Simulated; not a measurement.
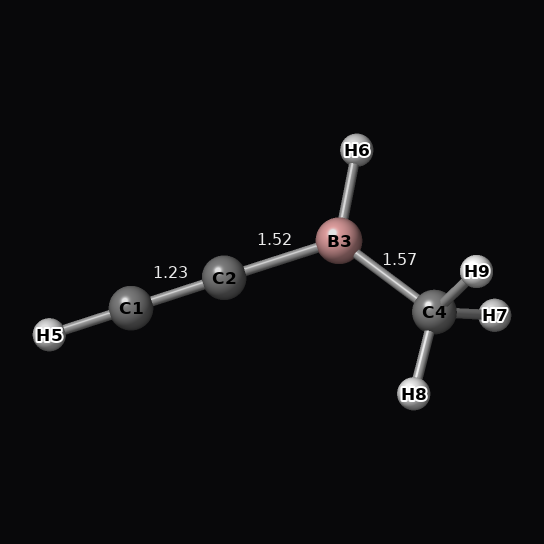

Bond lengths are marked in Å; every bond is drawn as one stick. The computed structure is the end point of a PBE-D4/def2-SVP optimisation. No frequency run is at hand to confirm it as a minimum.

Assign a bond order to each marked bond.

C1–C2 triple; C2–B3 single; B3–C4 single.

Write the SMILES.

C#CBC

The run behind this (9 atoms in its input) took 3.6 s of wall time on 4 threads (processor not recorded). The program was a development build.
